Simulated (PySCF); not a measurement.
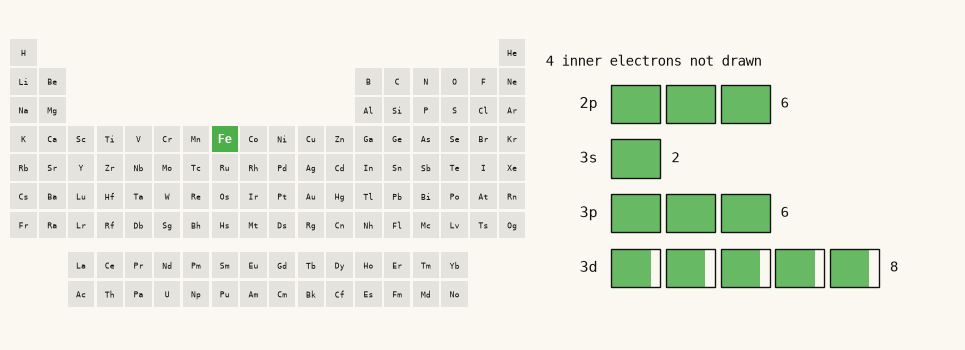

Fig. 1: Left, the place of iron in the periodic table; right, the outer shells of the nominal configuration: a box for each of the 2l + 1 orbitals, shaded by the share of the shell that is filled, with the electron count at the right.

## Atomic calculation, with input and output: Fe

Fe, configuration 1s2 2s2 2p6 3s2 3p6 3d8, multiplicity 3. Computed at this level: unrestricted r2SCAN, x2c-QZVPPall, spin-free X2C-1e, Gaussian nucleus (PySCF).

The input:
```python
from pyscf import gto, scf, dft, mp, cc
import basis_set_exchange as bse
mol = gto.M(atom="Fe 0 0 0", charge=0, spin=2, symmetry="D2h",
            basis=gto.basis.parse(bse.get_basis("x2c-QZVPPall", elements=["Fe"], fmt="nwchem")),
            nucmod="G")
mf = dft.UKS(mol, xc="R2SCAN").sfx2c1e()
mf.irrep_nelec = {'Ag': (5, 3), 'B1g': (1, 1), 'B2g': (1, 1), 'B3g': (1, 1), 'B1u': (2, 2), 'B2u': (2, 2), 'B3u': (2, 2)}
mf.kernel()
```

The script is an equivalent of what the driver set up; the driver started from orbitals of its own, so the log can be shorter than this script's would be, and it computed the properties (radii, ⟨L²⟩, response) afterwards. It held the occupations shell by shell, which the script's counts by irreducible representation don't always enforce.

Log (extracts):
```
damping factor = 0
level_shift factor = 0
DIIS = <class 'pyscf.scf.diis.CDIIS'>
diis_start_cycle = 1
diis_space = 10
diis_damp = 0
SCF conv_tol = 1e-09
SCF conv_tol_grad = None
number electrons alpha = 14  beta = 12
XC functionals = R2SCAN
    J. W. Furness, A. D. Kaplan, J. Ning, J. P. Perdew, and J. Sun.,  J. Phys. Chem. Lett. 11, 8208-8215 (2020)
    J. W. Furness, A. D. Kaplan, J. Ning, J. P. Perdew, and J. Sun.,  J. Phys. Chem. Lett. 11, 9248-9248 (2020)
    J. W. Furness, A. D. Kaplan, J. Ning, J. P. Perdew, and J. Sun.,  J. Phys. Chem. Lett. 11, 8208-8215 (2020)
    J. W. Furness, A. D. Kaplan, J. Ning, J. P. Perdew, and J. Sun.,  J. Phys. Chem. Lett. 11, 9248-9248 (2020)
cycle= 1 E= -1272.38787864253  delta_E= 0.0609  |g|= 0.522  |ddm|= 0.366
cycle= 2 E= -1271.77565258279  delta_E= 0.612  |g|= 1.75  |ddm|= 0.761
cycle= 3 E= -1272.42705286289  delta_E= -0.651  |g|= 0.376  |ddm|= 0.428
cycle= 4 E= -1272.46963197917  delta_E= -0.0426  |g|= 0.0332  |ddm|= 0.176
cycle= 5 E= -1272.46992642301  delta_E= -0.000294  |g|= 0.00944  |ddm|= 0.0142
cycle= 6 E= -1272.46995664457  delta_E= -3.02e-05  |g|= 0.00282  |ddm|= 0.00789
cycle= 7 E= -1272.4699587549  delta_E= -2.11e-06  |g|= 0.00103  |ddm|= 0.00111
cycle= 8 E= -1272.4699590441  delta_E= -2.89e-07  |g|= 8.37e-05  |ddm|= 0.000379
cycle= 9 E= -1272.46995904591  delta_E= -1.82e-09  |g|= 2.33e-06  |ddm|= 3.22e-05
cycle= 10 E= -1272.46995904591  delta_E= -1.36e-12  |g|= 1.41e-07  |ddm|= 1.17e-06
converged SCF energy = -1272.46995904591  <S^2> = 2.0134125  2S+1 = 3.0089284
```

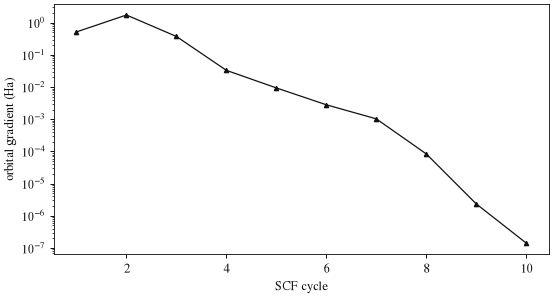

Fig. 2: Convergence: orbital gradient against the SCF cycle. The residual comes down, with one marked jump up, by a factor of about 3, at step 2. It goes from 0.52 to 1.4×10⁻⁷ in 10 steps.

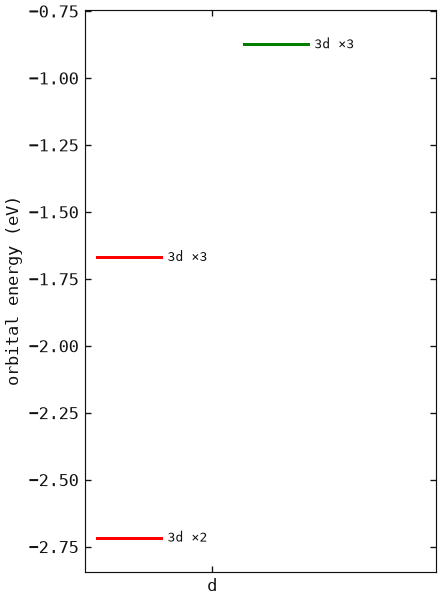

Fig. 3: Orbital energies of the mean field, from the top down to −2.72 eV, by angular momentum, α spin at the left of each column and β at the right; ×n counts the orbitals under one label. Empty levels that the record names by l alone aren't drawn. The highest filled orbital is 3d β at −0.874 eV, the lowest empty one s α at −3.37 eV.

Summary:

- outcome: converged
- total energy: −1272.4700 hartree
- ⟨S²⟩: 2.013
- ⟨L²⟩: 12.09
- SCF iterations: 10
- hardware: 1 CPU thread, shared host
- CPU time: 14 s (integrals apart)

Notes:

The driver held the occupations shell by shell, and empty s levels lie below the filled 3d. The script shown fixes the counts by irreducible representation only, so by itself it can fall to another configuration. This is not the ground configuration of the species.
